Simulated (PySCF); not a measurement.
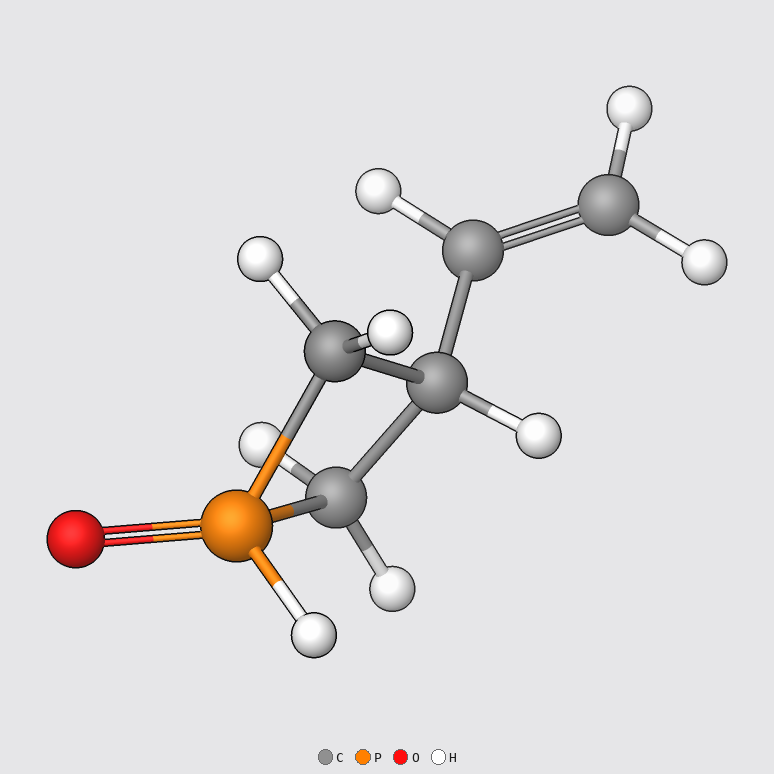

A ball-and-stick model of a molecule. Multiple sticks mark multiple bonds (one Kekulé form).

The computed structure is the end point of a GFN2-xTB optimisation. No frequency run is at hand to confirm it as a minimum.

What does the picture show?

Formula C5H9OP. SMILES: `C=C[C@H]1C[P@@H](=O)C1`. Independent rings (smallest set): 1 of 4 members. Among its groups: alkene. This geometry has Cs symmetry. Coordination, clear cases only: 2 C trigonal planar; 1 C tetrahedral.

The parts below concern this one geometry. Atoms keep their numbers from picture to picture.

**Shape**

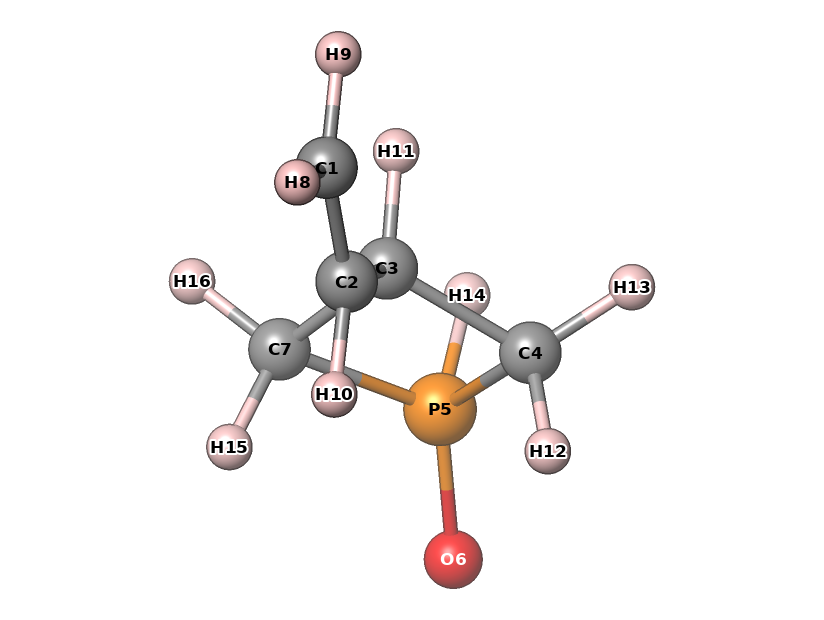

C3 lies behind C2. The molecule seen a little off the C2–C3 bond, C2 in front. Depth is shown by fading: the farther an atom, the more it takes the colour of the background. No frequency run is at hand to confirm it as a minimum.

**What is the torsion angle C1–C2–C3–C4? The sign is positive where the front bond must turn clockwise to cover the back bond.**

124°, anticlinal.

**Spin–spin coupling**

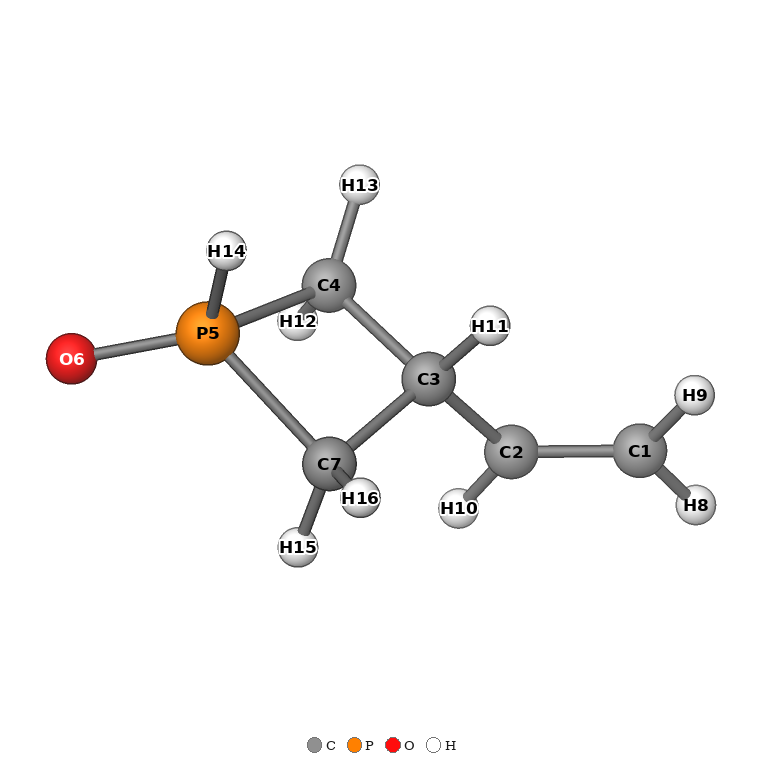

No frequency run is at hand to confirm it as a minimum. Properties computed with B3LYP/pcJ-1 indirect spin-spin coupling, non-relativistic, gas phase (PySCF 2.14.0). Isotopes: 13C, 1H, 17O, 31P.

Give the spin–spin coupling constants of these pairs, with the number of bonds between them: C4/P5, P5/C7, P5/O6, P5/H14, C3/P5, P5/H12, P5/H13, P5/H16, P5/H15, C2/P5, P5/H11.

```
   pair  bonds apart  J (Hz)
 C4, P5            1    50.4
 P5, C7            1    50.4
 P5, O6            1   235.3
P5, H14            1   444.4
 C3, P5            2    −8.9
P5, H12            2   −15.7
P5, H13            2    −5.8
P5, H16            2    −5.8
P5, H15            2   −15.9
 C2, P5            3    33.8
P5, H11            3     1.3
```

**Dipole moment**

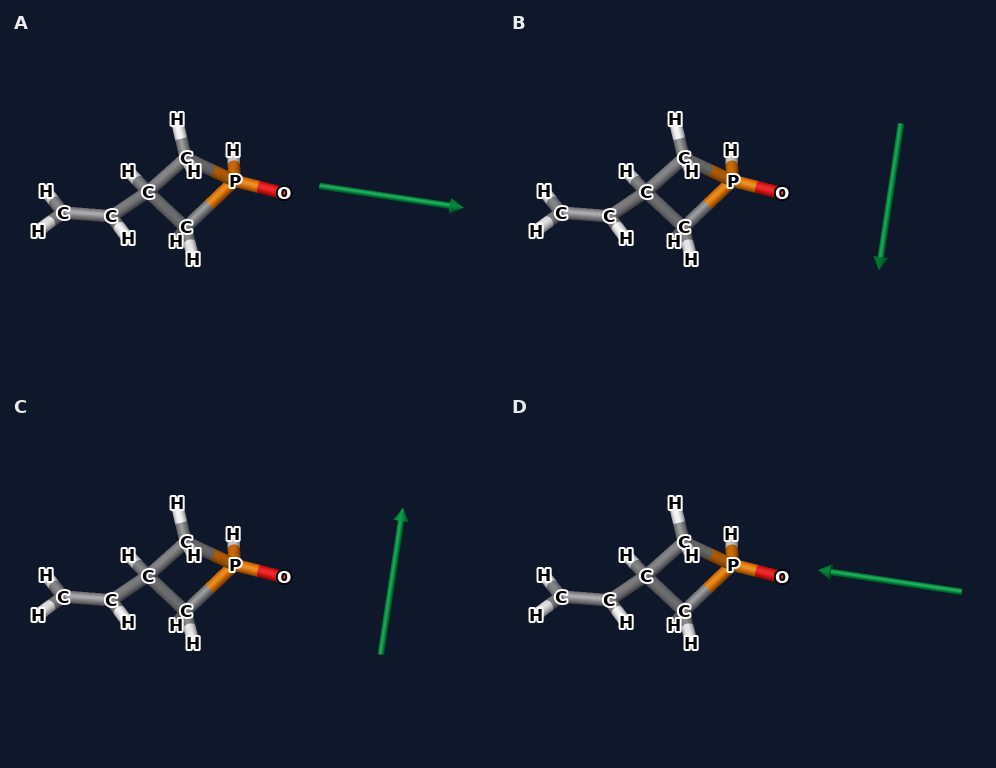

The same molecule four times, each with an arrow. No frequency run is at hand to confirm it as a minimum. Method: B3LYP/pcJ-1, gas phase (PySCF 2.14.0).

**Which arrow points along the dipole moment, from the negative to the positive end?**

D. The dipole moment is 3.97 D.

**Quadrupole coupling**

No frequency run is at hand to confirm it as a minimum. Electric field gradients from the ground-state density, B3LYP/pcJ-1 (PySCF 2.14.0), non-relativistic apart from any core potentials.

Give the largest field-gradient component, the quadrupole coupling constant and the asymmetry for 17O at O6 (Q = −25.6 mb), 2H at H8 (Q = 2.86 mb), 2H at H9 (Q = 2.86 mb).

```json
{"atom": "O6", "V_zz (a.u.)": "0.778", "e²qQ/h (MHz)": "−4.68", "η": "0.35"}
{"atom": "H8", "V_zz (a.u.)": "0.327", "e²qQ/h (MHz)": "0.220", "η": "0.06"}
{"atom": "H9", "V_zz (a.u.)": "0.324", "e²qQ/h (MHz)": "0.218", "η": "0.07"}
```

The geometry is semi-empirical. Around P such bond lengths and angles can be off by a tenth of an ångström or more and by several degrees, and values that hang on the shape move with them.

Run time: the B3LYP/pcJ-1 indirect spin-spin coupling run behind this (16 atoms in its input) took 2.1 min of wall time on one thread (processor not recorded).
